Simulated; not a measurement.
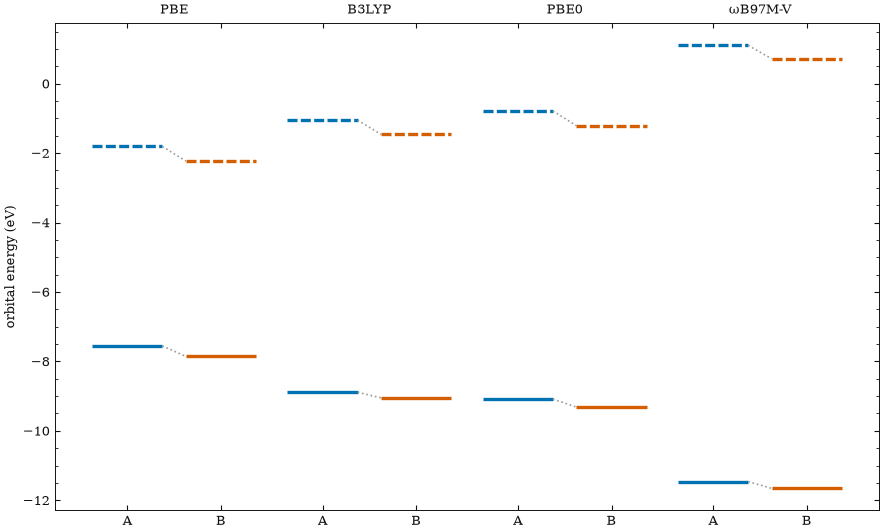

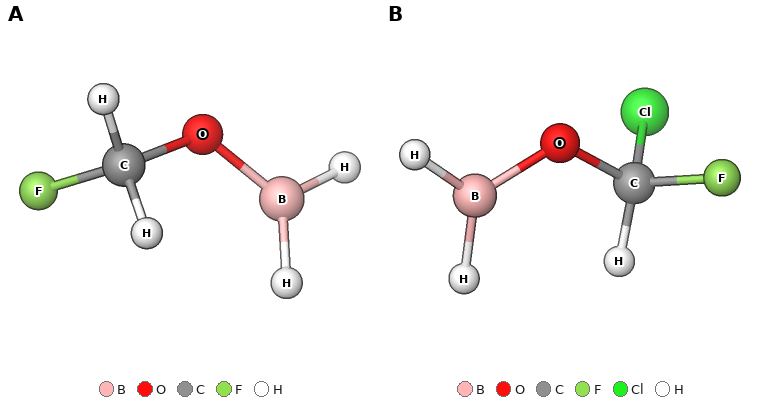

One change: A, CH₄BFO (SMILES BOCF), becomes B, CH₃BClFO (SMILES BO[C@H](F)Cl). H on C is replaced by Cl. HOMO (solid) and LUMO (dashed) computed in def2-TZVPP at PBE0-D4/def2-TZVP geometries, both minima by their frequencies, gas phase. Empty levels above zero depend strongly on the basis.

What does the change do to HOMO and LUMO?

Answer. PBE: the HOMO falls by 0.30 eV, the LUMO falls by 0.42 eV, and the separation goes from 5.74 to 5.63 eV. B3LYP: the HOMO falls by 0.16 eV, the LUMO falls by 0.41 eV, and the separation goes from 7.84 to 7.59 eV. PBE0: the HOMO falls by 0.23 eV, the LUMO falls by 0.42 eV, and the separation goes from 8.30 to 8.11 eV. ωB97M-V: the HOMO falls by 0.19 eV, the LUMO falls by 0.39 eV, and the separation goes from 12.57 to 12.37 eV.

Do the functionals agree on the effect?

Answer. They agree on the direction for both levels; the HOMO shift lies between −0.30 and −0.16 eV and the LUMO shift between −0.42 and −0.39 eV, while the separations themselves differ by up to 6.8 eV between functionals.

Note: one conformer of each flexible molecule.
